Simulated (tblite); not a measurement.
# Run report: C₃H₅F₃O, geometry relaxation

System: C₃H₅F₃O.
Method: GFN2-xTB geometry optimisation, gas phase (tblite 0.8.0).

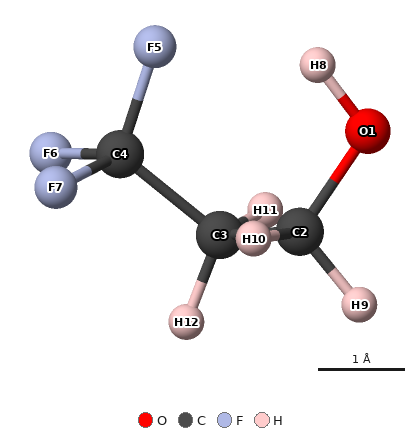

Fig. 1: The structure as given in the input (ball-and-stick view, seen at a tilt; atoms are numbered from 1 in the order of the input).

## Key numbers

| quantity | value |
| --- | --- |
| outcome | converged |
| total energy | −741.3273 eV |
| hardware | 1 CPU thread, shared host |
| peak memory | 0.18 GiB |

## Input file
```
{"job": {"xc": "GFN2-xTB", "basis": "xTB", "kind": "relax"}, "charge": 0, "multiplicity": 1}
O      1.764200     0.718500    -0.411300
C      1.104400    -0.476700    -0.024200
C     -0.320600    -0.513600    -0.492400
C     -1.199900     0.395200     0.338800
F     -0.739100     1.656400     0.358900
F     -2.471100     0.407300    -0.120600
F     -1.238800    -0.034900     1.624800
H      1.356200     1.472500     0.073700
H      1.668500    -1.309300    -0.472400
H      1.185200    -0.591600     1.076300
H     -0.387500    -0.188100    -1.542600
H     -0.720200    -1.536300    -0.435100
```

The first line tells a small driver script what to run in tblite; the rest is the geometry in Å.

Launched with:
```bash
OMP_NUM_THREADS=1 python <driver script> task.json out
```

## Output
```
step      E/eV     max force
  0    -741.24679    1.454
  1    -741.29650    0.361
  2    -741.30569    0.255
  3    -741.31307    0.195
  4    -741.31595    0.135
  5    -741.31854    0.135
  6    -741.32069    0.133
  7    -741.32224    0.082
  8    -741.32296    0.063
  9    -741.32343    0.068
 10    -741.32395    0.073
 11    -741.32453    0.083
 12    -741.32505    0.057
 13    -741.32540    0.040
 14    -741.32540    0.040
 15    -741.32553    0.036
 16    -741.32581    0.028
 17    -741.32588    0.025
 18    -741.32606    0.025
 19    -741.32614    0.028
 20    -741.32622    0.025
 21    -741.32632    0.025
 22    -741.32645    0.029
 23    -741.32655    0.026
 24    -741.32662    0.026
 25    -741.32668    0.024
 26    -741.32675    0.019
 27    -741.32681    0.021
 28    -741.32686    0.018
 29    -741.32689    0.018
 30    -741.32692    0.016
 31    -741.32694    0.012
 32    -741.32696    0.011
 33    -741.32697    0.012
 34    -741.32699    0.013
 35    -741.32702    0.014
 36    -741.32705    0.014
 37    -741.32707    0.013
 38    -741.32709    0.012
 39    -741.32711    0.011
 40    -741.32712    0.010
 41    -741.32714    0.009
 42    -741.32715    0.009
 43    -741.32716    0.010
 44    -741.32718    0.010
 45    -741.32719    0.009
 46    -741.32720    0.008
 47    -741.32721    0.007
 48    -741.32721    0.006
 49    -741.32722    0.006
 50    -741.32722    0.004
 51    -741.32722    0.005
 52    -741.32723    0.004
 53    -741.32723    0.005
 54    -741.32723    0.006
 55    -741.32724    0.005
 56    -741.32724    0.005
 57    -741.32725    0.004
 58    -741.32725    0.005
 59    -741.32725    0.005
 60    -741.32725    0.004
 61    -741.32726    0.004
 62    -741.32726    0.004
 63    -741.32726    0.004
 64    -741.32726    0.004
 65    -741.32727    0.004
```

## Trajectory as extended XYZ (Å, eV, eV/Å), 12 frames, from step=0 to step=65
```
12
Properties=species:S:1:pos:R:3:forces:R:3 step=0 energy=-741.24679
O     1.7642    0.7185   -0.4113   -0.4320   0.1550   0.4730
C     1.1044   -0.4767   -0.0242    1.3580   0.2760   0.4390
C    -0.3206   -0.5136   -0.4924   -0.8490  -0.3590  -0.6410
C    -1.1999    0.3952    0.3388   -0.1340  -0.5140   0.0800
F    -0.7391    1.6564    0.3589   -0.4270  -0.0670   0.1310
F    -2.4711    0.4073   -0.1206    0.4510   0.2280   0.3370
F    -1.2388   -0.0349    1.6248   -0.1750   0.3740  -0.3740
H     1.3562    1.4725    0.0737    0.4440  -0.6080  -0.4880
H     1.6685   -1.3093   -0.4724   -0.0860   0.3100  -0.0270
H     1.1852   -0.5916    1.0763   -0.2160  -0.0460  -0.2730
H    -0.3875   -0.1881   -1.5426    0.0650  -0.0110   0.2550
H    -0.7202   -1.5363   -0.4351    0.0010   0.2620   0.0900
12
Properties=species:S:1:pos:R:3:forces:R:3 step=5 energy=-741.31854
O     1.7771    0.7112   -0.4058    0.0220  -0.0360   0.0590
C     1.1320   -0.4678   -0.0165    0.0250  -0.0240  -0.0080
C    -0.3254   -0.5261   -0.5038   -0.1000   0.0520   0.0220
C    -1.2022    0.3751    0.3363   -0.0980   0.0640   0.0680
F    -0.7730    1.6491    0.3668    0.0350   0.0710  -0.0210
F    -2.4662    0.4245   -0.1012   -0.0710  -0.0690  -0.0380
F    -1.2548   -0.0174    1.6188   -0.0190  -0.0610   0.0350
H     1.3761    1.4589    0.0548    0.0890   0.0290  -0.0720
H     1.6821   -1.2861   -0.4822    0.0870   0.0000  -0.0260
H     1.1665   -0.5997    1.0746   -0.0260  -0.0210  -0.0310
H    -0.3832   -0.1852   -1.5397    0.0160  -0.0260   0.0150
H    -0.7277   -1.5372   -0.4280    0.0410   0.0200  -0.0020
12
Properties=species:S:1:pos:R:3:forces:R:3 step=11 energy=-741.32453
O     1.7964    0.7007   -0.3976    0.0650   0.0370  -0.0360
C     1.1338   -0.4689   -0.0175   -0.0170  -0.0080   0.0010
C    -0.3296   -0.5169   -0.4988    0.0520  -0.0170  -0.0180
C    -1.2149    0.3786    0.3412    0.0200   0.0140  -0.0010
F    -0.7860    1.6546    0.3689   -0.0450  -0.0020   0.0050
F    -2.4787    0.4130   -0.1002   -0.0140  -0.0040  -0.0280
F    -1.2685   -0.0202    1.6210   -0.0040  -0.0090   0.0420
H     1.4026    1.4680    0.0345    0.0060  -0.0070   0.0020
H     1.6935   -1.2810   -0.4875   -0.0510  -0.0120  -0.0040
H     1.1596   -0.6120    1.0705    0.0140  -0.0030   0.0470
H    -0.3854   -0.1861   -1.5362   -0.0150   0.0390  -0.0250
H    -0.7216   -1.5305   -0.4244   -0.0110  -0.0280   0.0170
12
Properties=species:S:1:pos:R:3:forces:R:3 step=17 energy=-741.32588
O     1.8066    0.6988   -0.3982    0.0000  -0.0140  -0.0080
C     1.1356   -0.4675   -0.0167   -0.0120  -0.0060  -0.0040
C    -0.3279   -0.5141   -0.4985    0.0150   0.0060   0.0100
C    -1.2173    0.3784    0.3429    0.0070  -0.0060  -0.0130
F    -0.7965    1.6566    0.3708   -0.0210  -0.0090   0.0110
F    -2.4801    0.4066   -0.1048    0.0020  -0.0110   0.0060
F    -1.2719   -0.0216    1.6235   -0.0080   0.0090  -0.0160
H     1.4118    1.4684    0.0291    0.0090  -0.0080   0.0010
H     1.6861   -1.2842   -0.4890   -0.0120  -0.0060   0.0050
H     1.1623   -0.6126    1.0728    0.0100   0.0160  -0.0090
H    -0.3883   -0.1800   -1.5363    0.0020   0.0080   0.0240
H    -0.7191   -1.5295   -0.4217    0.0080   0.0210  -0.0060
12
Properties=species:S:1:pos:R:3:forces:R:3 step=23 energy=-741.32655
O     1.8095    0.6940   -0.4071    0.0100   0.0020   0.0010
C     1.1372   -0.4682   -0.0166   -0.0060   0.0000   0.0010
C    -0.3256   -0.5094   -0.4955   -0.0080  -0.0050  -0.0100
C    -1.2201    0.3783    0.3435   -0.0060  -0.0060   0.0140
F    -0.8075    1.6587    0.3745   -0.0140  -0.0050  -0.0050
F    -2.4821    0.3962   -0.1071    0.0000   0.0090  -0.0050
F    -1.2770   -0.0222    1.6232    0.0000  -0.0040   0.0220
H     1.4210    1.4624    0.0280    0.0200   0.0100  -0.0140
H     1.6789   -1.2921   -0.4863    0.0100   0.0070   0.0070
H     1.1687   -0.6040    1.0733    0.0000  -0.0060   0.0060
H    -0.3849   -0.1702   -1.5308    0.0050   0.0080  -0.0150
H    -0.7168   -1.5242   -0.4249   -0.0110  -0.0100  -0.0020
12
Properties=species:S:1:pos:R:3:forces:R:3 step=29 energy=-741.32689
O     1.8140    0.6898   -0.4121    0.0080   0.0020  -0.0020
C     1.1371   -0.4680   -0.0156    0.0050   0.0020   0.0040
C    -0.3261   -0.5074   -0.4950   -0.0020   0.0010   0.0020
C    -1.2237    0.3761    0.3459   -0.0040   0.0080   0.0000
F    -0.8173    1.6580    0.3764    0.0130   0.0070   0.0000
F    -2.4849    0.3909   -0.1073   -0.0080  -0.0070   0.0030
F    -1.2810   -0.0235    1.6263    0.0040  -0.0100  -0.0050
H     1.4347    1.4637    0.0214    0.0010  -0.0010  -0.0050
H     1.6783   -1.2943   -0.4814   -0.0010  -0.0020  -0.0040
H     1.1710   -0.6011    1.0744   -0.0140   0.0060   0.0100
H    -0.3821   -0.1627   -1.5293   -0.0050   0.0000   0.0030
H    -0.7190   -1.5222   -0.4297    0.0020  -0.0050  -0.0060
12
Properties=species:S:1:pos:R:3:forces:R:3 step=35 energy=-741.32702
O     1.8182    0.6876   -0.4131   -0.0070  -0.0060   0.0030
C     1.1368   -0.4670   -0.0142   -0.0040   0.0010  -0.0030
C    -0.3264   -0.5061   -0.4958    0.0030   0.0000  -0.0010
C    -1.2248    0.3754    0.3468    0.0050  -0.0080  -0.0070
F    -0.8178    1.6574    0.3773   -0.0050  -0.0090   0.0090
F    -2.4868    0.3884   -0.1050    0.0040   0.0050   0.0050
F    -1.2805   -0.0273    1.6263    0.0050   0.0060  -0.0080
H     1.4401    1.4643    0.0160   -0.0040   0.0020  -0.0010
H     1.6769   -1.2951   -0.4785   -0.0030  -0.0040   0.0130
H     1.1663   -0.5969    1.0770    0.0000   0.0050  -0.0130
H    -0.3829   -0.1596   -1.5294    0.0010   0.0010   0.0040
H    -0.7180   -1.5219   -0.4334    0.0040   0.0060  -0.0020
12
Properties=species:S:1:pos:R:3:forces:R:3 step=41 energy=-741.32714
O     1.8209    0.6851   -0.4151   -0.0050  -0.0010  -0.0060
C     1.1356   -0.4659   -0.0136    0.0000  -0.0020   0.0040
C    -0.3263   -0.5046   -0.4981    0.0010   0.0000  -0.0010
C    -1.2250    0.3736    0.3471    0.0030   0.0020   0.0040
F    -0.8191    1.6558    0.3812    0.0010   0.0030  -0.0030
F    -2.4878    0.3871   -0.1020    0.0040   0.0020   0.0020
F    -1.2774   -0.0314    1.6258   -0.0030  -0.0070   0.0030
H     1.4433    1.4647    0.0096   -0.0040  -0.0040  -0.0030
H     1.6747   -1.2991   -0.4697    0.0050   0.0040  -0.0010
H     1.1612   -0.5901    1.0777    0.0010   0.0020   0.0090
H    -0.3826   -0.1549   -1.5304    0.0030   0.0000  -0.0040
H    -0.7161   -1.5210   -0.4385   -0.0060   0.0020  -0.0040
12
Properties=species:S:1:pos:R:3:forces:R:3 step=47 energy=-741.32721
O     1.8200    0.6834   -0.4183    0.0040   0.0030   0.0010
C     1.1349   -0.4662   -0.0121    0.0010   0.0010  -0.0010
C    -0.3261   -0.5041   -0.4994   -0.0020  -0.0010   0.0010
C    -1.2243    0.3729    0.3477   -0.0030   0.0000   0.0010
F    -0.8189    1.6552    0.3839    0.0060  -0.0030   0.0010
F    -2.4874    0.3876   -0.0998   -0.0020  -0.0010  -0.0030
F    -1.2757   -0.0355    1.6256   -0.0010   0.0000   0.0020
H     1.4427    1.4639    0.0047   -0.0030   0.0020  -0.0030
H     1.6756   -1.3006   -0.4638   -0.0020  -0.0010  -0.0010
H     1.1587   -0.5852    1.0801    0.0020   0.0010   0.0000
H    -0.3802   -0.1523   -1.5312    0.0040   0.0030   0.0010
H    -0.7179   -1.5199   -0.4435   -0.0030  -0.0020   0.0010
12
Properties=species:S:1:pos:R:3:forces:R:3 step=53 energy=-741.32723
O     1.8202    0.6832   -0.4187   -0.0020  -0.0040   0.0010
C     1.1348   -0.4661   -0.0115    0.0000   0.0000   0.0000
C    -0.3262   -0.5043   -0.4995    0.0020   0.0010   0.0020
C    -1.2242    0.3722    0.3483    0.0010  -0.0010  -0.0020
F    -0.8169    1.6540    0.3853   -0.0020  -0.0010   0.0030
F    -2.4872    0.3881   -0.0998    0.0020   0.0030   0.0000
F    -1.2763   -0.0369    1.6259   -0.0020   0.0010  -0.0030
H     1.4409    1.4644    0.0013   -0.0010   0.0000  -0.0030
H     1.6753   -1.3012   -0.4622    0.0000   0.0010   0.0010
H     1.1584   -0.5835    1.0809    0.0010  -0.0010  -0.0030
H    -0.3786   -0.1506   -1.5308   -0.0020  -0.0010   0.0040
H    -0.7190   -1.5199   -0.4450    0.0050   0.0020  -0.0010
12
Properties=species:S:1:pos:R:3:forces:R:3 step=59 energy=-741.32725
O     1.8206    0.6822   -0.4196    0.0030   0.0020  -0.0010
C     1.1349   -0.4661   -0.0108    0.0020   0.0000  -0.0010
C    -0.3258   -0.5040   -0.4987    0.0000  -0.0010  -0.0020
C    -1.2244    0.3717    0.3490    0.0000   0.0010   0.0010
F    -0.8159    1.6531    0.3883    0.0000   0.0020   0.0020
F    -2.4866    0.3898   -0.1012    0.0000   0.0000   0.0000
F    -1.2789   -0.0386    1.6260   -0.0030  -0.0020   0.0000
H     1.4389    1.4646   -0.0040    0.0000   0.0000   0.0000
H     1.6750   -1.3020   -0.4606    0.0020  -0.0010  -0.0010
H     1.1590   -0.5827    1.0816   -0.0010   0.0010   0.0020
H    -0.3781   -0.1488   -1.5294   -0.0010   0.0000  -0.0030
H    -0.7176   -1.5199   -0.4466   -0.0030  -0.0020   0.0030
12
Properties=species:S:1:pos:R:3:forces:R:3 step=65 energy=-741.32727
O     1.8216    0.6818   -0.4202   -0.0020   0.0010  -0.0020
C     1.1354   -0.4661   -0.0108   -0.0010   0.0010   0.0000
C    -0.3254   -0.5038   -0.4987   -0.0010   0.0010   0.0020
C    -1.2243    0.3716    0.3495   -0.0010   0.0000   0.0010
F    -0.8150    1.6527    0.3918    0.0010  -0.0010   0.0000
F    -2.4859    0.3915   -0.1025    0.0010   0.0010  -0.0030
F    -1.2816   -0.0410    1.6255    0.0020  -0.0030   0.0000
H     1.4375    1.4647   -0.0076    0.0020   0.0020   0.0010
H     1.6759   -1.3023   -0.4597   -0.0030   0.0010   0.0000
H     1.1589   -0.5815    1.0818    0.0000   0.0000   0.0000
H    -0.3783   -0.1487   -1.5295    0.0000  -0.0030   0.0010
H    -0.7176   -1.5197   -0.4456    0.0000   0.0010   0.0000
```

The GFN2-xTB geometry optimisation behind this (12 atoms in its input) took 0.16 s of wall time on one thread of Intel Xeon 6975P-C. The machine was shared, so the time is rough.
